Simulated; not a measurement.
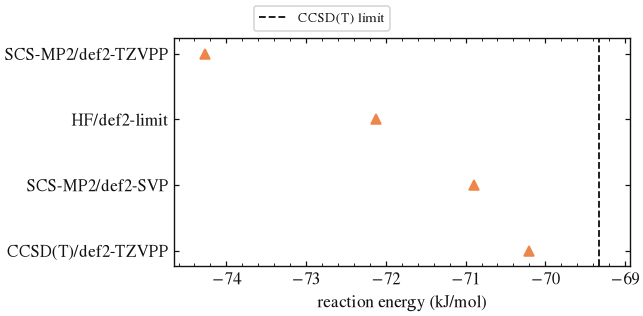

Electronic reaction energy of CH₇AlOSi ([AlH2][O]C[SiH3]) + CH₆ClNSi (CN[SiH2]Cl) → CH₈ClNSi₂ (CN([SiH3])[SiH2]Cl) + CH₅AlO (C[O][AlH2]) (SMILES in brackets) at several levels (functionals in def2-TZVPP unless a basis is named), isolated molecules at PBE0-D4 triple-zeta geometries, minima by their frequencies, no zero-point or thermal terms. The line is frozen-core CCSD(T) at the basis limit (MP2 extrapolated from triple and quadruple zeta, plus CCSD(T) less MP2 in a smaller set). The distance of SCS-MP2/def2-TZVPP, SCS-MP2/def2-SVP and CCSD(T)/def2-TZVPP to the limit includes basis error.

What do zero-point energy and temperature add?

Answer. Zero-point change 1.3 kJ/mol; at 298.15 K and 1 bar the CCSD(T) limit plus thermal terms gives an enthalpy of reaction of −67.5 and a free energy of −67.1 kJ/mol (harmonic PBE0-D4 modes, ideal gas).

What range do the values span, the line included?

Answer. From −74.3 kJ/mol (SCS-MP2/def2-TZVPP) to −69.3 kJ/mol (CCSD(T) limit).

Caveats: one conformer of each flexible molecule.
